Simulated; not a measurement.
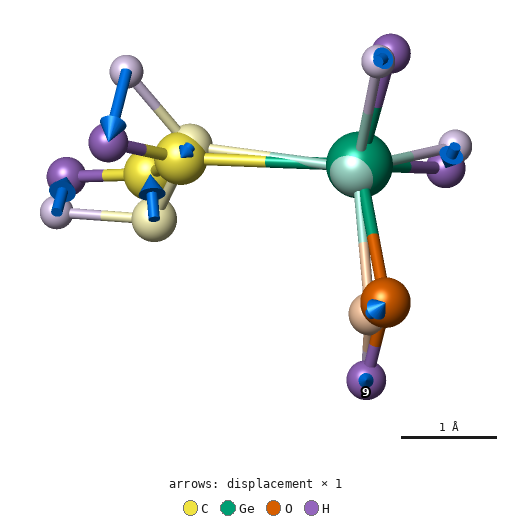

A relaxation of C2H5GeO (multiplicity 2) (coarse preliminary run). The starting structure is drawn faded, the final one solid; blue arrows show the displacements, at their true length. The two geometries are superimposed by the best rigid fit.

A ball-and-stick model, seen at a tilt.

The start comes from a force field.

The calculation used UKS PBE-D4/def2-SVP. Set-up: force threshold 0.03 eV/Å; at most 200 steps.

### What did the optimiser do to the structure, and how much energy did it gain?

The atom that moves furthest after the best rigid fit is an H atom (0.92 Å). Largest moves by element: H 0.92 Å, C 0.54 Å, O 0.29 Å, Ge 0.08 Å. Some distances before and after: Ge–O 1.722 → 1.807 Å, Ge–H 1.610 → 1.549 Å, C–Ge 1.912 → 1.968 Å, H–O 1.030 → 0.975 Å. Bond angles that change, for instance: C–C–H 122.4° → 140.7°, H–Ge–H 107.6° → 113.2°, O–Ge–H 107.2° → 102.6°. Among other motions, groups turn about C–Ge by about 50°. Over 11 accepted moves (12 points after the start) the energy falls by 0.577 eV. Largest force component: 3.6 eV/Å at the start, 0.029 eV/Å at the end. The line search rejected the trial step at point 5 of the run, counted from 0.

Run time: the run behind this (9 atoms in its input) took 18 s on 4 threads of Arm Neoverse V2. Launch command: `dft run in.yaml --threads 4 --pin off --events-out ev --progress --plain --max-ram 10444MiB`. The host was shared, so the time is rough. The program was a development build.
